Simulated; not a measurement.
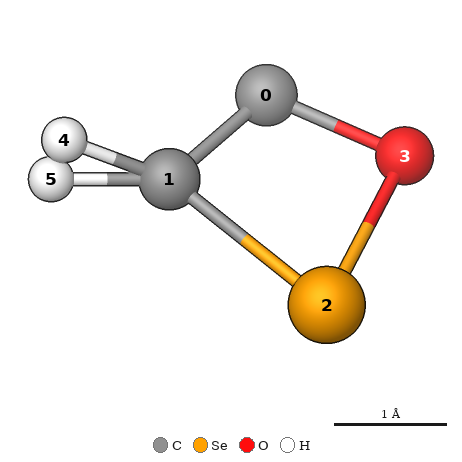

Starting geometry of the run. Atoms are numbered from 0, in the order of the input.

Input file:

```yaml
crystal:
  periodic: [false, false, false]
  atoms:
    - {symbol: C, position_ang: [-0.199559, 0.250693, -0.583991]}
    - {symbol: C, position_ang: [0.050418, 0.286734, 0.728323]}
    - {symbol: Se, position_ang: [0.635281, -1.514841, 0.669913]}
    - {symbol: O, position_ang: [0.125643, -0.999690, -1.028953]}
    - {symbol: H, position_ang: [0.233414, 1.182351, 1.264963]}
    - {symbol: H, position_ang: [-0.032225, 1.012107, 1.517648]}
basis:
  gaussian: {orbitals: def2-SVP}
hamiltonian: {xc: pbe, dispersion: d4}
relax: {f_tol: 0.03, max_steps: 250}
```

Command:

```sh
dft run in.yaml --threads 2 --pin off --events-out ev --progress --plain --max-ram 4352MiB
```

Output (its end):

```
mean field -69476.73912203 eV, -2553.2230697095 hartree, gradient 1.3e-5 eV, S^2 0.000000; 1 other end points of the search recorded, 0 dependent functions left out
the calculation of the forces begins
reference -69476.73914623 eV, -2553.2230705987 hartree; 28, 28 occupied and 56, 56 virtual orbitals, 921 factors
Total energy: -69476.86332183 eV, -2553.2276339678 hartree
Atom 0 at     0.049884    -0.334695    -0.330872 Å, force     0.005178    -0.005758    -0.021071 eV/Å
Atom 1 at     0.135687     0.450691     0.896661 Å, force     0.005369    -0.001897    -0.005674 eV/Å
Atom 2 at     0.727459    -1.474647     1.111164 Å, force    -0.002342    -0.003724     0.005324 eV/Å
Atom 3 at    -0.231540    -0.354349    -1.491574 Å, force    -0.001989     0.004330     0.014481 eV/Å
Atom 4 at     0.937438     1.207900     0.974577 Å, force    -0.000512     0.005761     0.001049 eV/Å
Atom 5 at    -0.805956     0.722455     1.407947 Å, force    -0.005704     0.001288     0.005891 eV/Å
Dipole moment:     0.012093     0.272847     0.355972 e Å
```

Run time: the run behind this (6 atoms in its input) needed 32 s on 2 threads of Arm Neoverse V1. The host was shared, and the program was a development build.
